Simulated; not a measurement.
# BH3OSiZn: rigid scan of one bond length

How does the energy of BH3OSiZn change as one bond is stretched? Aim: a rigid scan of one bond length, for BH3OSiZn, run from a script. SMILES: O[B]1[SiH2][Zn]1.

All numbers are computed with the Python package of the program. Level of theory: PBE/def2-SVP.

### 1 The structure

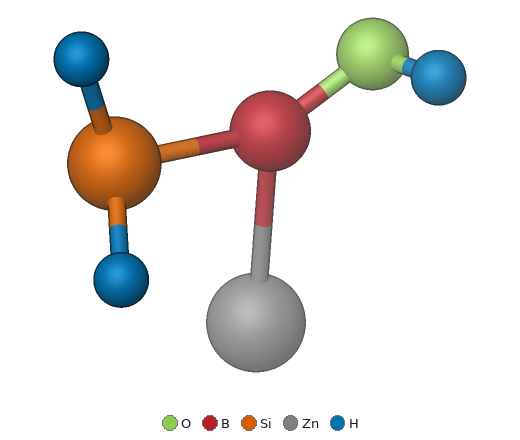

The structure that the script starts from, seen from a chosen angle (oxygen green, boron red, silicon orange, zinc grey, hydrogen blue).

Input file bh3osizn.xyz:

```xyz
7

O    -1.51230    1.12340   -0.48340
B    -0.64140    0.08470   -0.16490
Si    0.71320   -0.64580    0.96560
Zn   -0.49090   -1.81260   -1.48160
H    -1.04340    1.74950   -1.12010
H     1.05210    0.32620    2.05110
H     1.98410   -0.89340    0.18760
```

### 2 The code

File scan_bh3osizn.py:

```python
from dataclasses import dataclass

import dft as az
import matplotlib.pyplot as plt
import numpy as np


@dataclass
class RunConfig:
    basis: str = "def2-SVP"
    functional: str = "pbe"


opts = RunConfig()


def main() -> None:
    system = az.Crystal.molecule_from_extxyz("bh3osizn.xyz")

    symbols = [site.symbol for site in system.cartesian_sites]
    start = np.array([site.position_ang for site in system.cartesian_sites])
    axis = (start[4] - start[0]) / np.linalg.norm(start[4] - start[0])
    moving = [4]
    lengths, energies = [0.888, 0.928, 0.968, 1.009, 1.049, 1.089, 1.13, 1.19], []
    for length in lengths:
        xyz = start.copy()
        xyz[moving] += (length - np.linalg.norm(start[4] - start[0])) * axis
        point = az.Crystal.molecule()
        for symbol, place in zip(symbols, xyz):
            point = point.atom(symbol, place.tolist())
        base = (
            point.calculation()
            .basis(gaussian=opts.basis)
            .functional(opts.functional)
        )
        report = base.run().report
        energies.append(report["free_energy_ev"])
        print(f"r = {length:6.3f} A  E = {energies[-1]:.5f} eV  <S^2> = {abs(report['mean_field']['state']['spin_squared']):.3f}")

    fit = np.polynomial.Polynomial.fit(lengths, np.array(energies) - min(energies), 4).convert()
    roots = [r.real for r in fit.deriv().roots() if abs(r.imag) < 1e-9 and fit.deriv(2)(r.real) > 0]
    r_e = min(roots, key=lambda r: abs(r - lengths[int(np.argmin(energies))]))
    print(f"minimum of the fit at {r_e:.4f} A, force constant {fit.deriv(2)(r_e):.2f} eV/A^2")
    plt.figure(figsize=(4.5, 3))
    plt.plot(lengths, np.array(energies) - min(energies), "o-")
    plt.xlabel("bond length (A)")
    plt.ylabel("E - E(min) (eV)")
    plt.tight_layout()
    plt.savefig("scan.png", dpi=100)


if __name__ == "__main__":
    main()
```

### 3 Launch

Command:

```console
$ python scan_bh3osizn.py
```

Log:

```text
r =  0.888 A  E = -59041.50435 eV  <S^2> = 0.000
r =  0.928 A  E = -59041.67360 eV  <S^2> = 0.000
r =  0.968 A  E = -59041.73394 eV  <S^2> = 0.000
r =  1.009 A  E = -59041.71006 eV  <S^2> = 0.000
r =  1.049 A  E = -59041.62385 eV  <S^2> = 0.000
r =  1.089 A  E = -59041.49148 eV  <S^2> = 0.000
r =  1.130 A  E = -59041.32090 eV  <S^2> = 0.000
r =  1.190 A  E = -59041.02888 eV  <S^2> = 0.000
minimum of the fit at 0.9757 A, force constant 49.29 eV/A^2
```

Wall time 9.6 s (1 thread of Intel Xeon 6975P-C (Granite Rapids), shared host); peak memory 0.24 GiB.

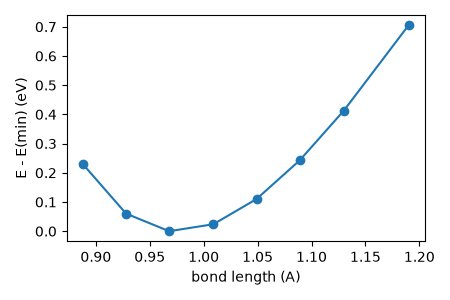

The script's own figure, scan.png.

### 4 What each run gave

One row for each of the 8 runs:

```csv
run,distance (Å),energy from run 3 (eV),SCF cycles,CPU time (s)
1,0.89,0.2296,18,1.1
2,0.93,0.0603,18,1.1
3,0.97,0.0000,18,1.1
4,1.01,0.0239,18,1.1
5,1.05,0.1101,18,1.1
6,1.09,0.2425,18,1.1
7,1.13,0.4130,20,1.1
8,1.19,0.7051,19,1.1
```

### 5 What came out

| quantity | value |
| --- | --- |
| bond length at the fit's minimum | 0.9757 Å |
| runs compared | 8 |
| range of energy | 0.705 eV |
| lowest point, distance (Å) | 0.97 |

In words: The curve has its lowest point inside the range, at 0.97. The ends stand 0.23 and 0.705 eV above it. The distance scanned is the script's pair 0, 4. Total energies depend on the basis set; only differences at equal settings carry meaning. The rest of the molecule is held rigid at a force-field or estimated start geometry, and the basis set is modest; single-reference methods fail as a bond breaks.
